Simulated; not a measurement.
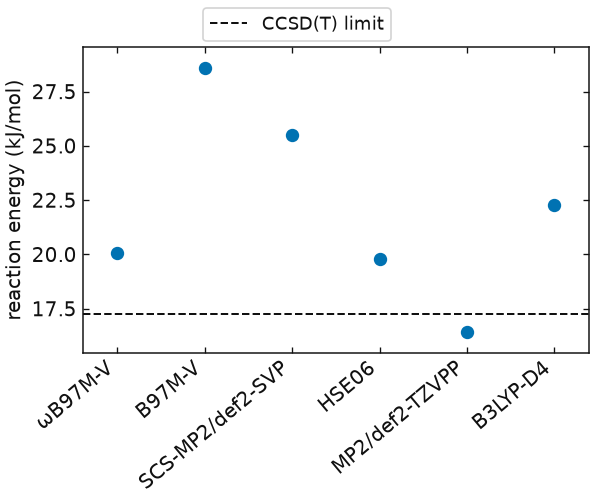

Electronic reaction energy of InH₂OCl ([OH][InH][Cl]) + NH₃ (N) → InNH₃Cl ([NH2][InH][Cl]) + H₂O (O) (SMILES in brackets) at several levels (functionals in def2-TZVPP unless a basis is named), isolated molecules at PBE0-D4 triple-zeta geometries, minima by their frequencies, no zero-point or thermal terms. The line is frozen-core CCSD(T) at the basis limit (MP2 extrapolated from triple and quadruple zeta, plus CCSD(T) less MP2 in a smaller set). No dispersion term is added to HSE06. The distance of SCS-MP2/def2-SVP and MP2/def2-TZVPP to the limit includes basis error. Core potentials past Kr.

### What do zero-point energy and temperature add?

Zero-point change −3.4 kJ/mol; at 298.15 K and 1 bar the CCSD(T) limit plus thermal terms gives an enthalpy of reaction of 15.1 and a free energy of 14.0 kJ/mol (harmonic PBE0-D4 modes, ideal gas).

### Give the values.

| level | kJ/mol | less CCSD(T) limit |
| --- | --- | --- |
| ωB97M-V | 20.1 | 2.8 |
| B97M-V | 28.6 | 11.3 |
| SCS-MP2/def2-SVP | 25.5 | 8.2 |
| HSE06 | 19.8 | 2.5 |
| MP2/def2-TZVPP | 16.4 | −0.8 |
| B3LYP-D4 | 22.3 | 5.0 |
| CCSD(T) limit | 17.3 | 0.0 |

Note: outer-core shells are correlated without core-valence functions, which makes the correlated values less sure; spin-orbit coupling is left out, and with In it can shift these values.
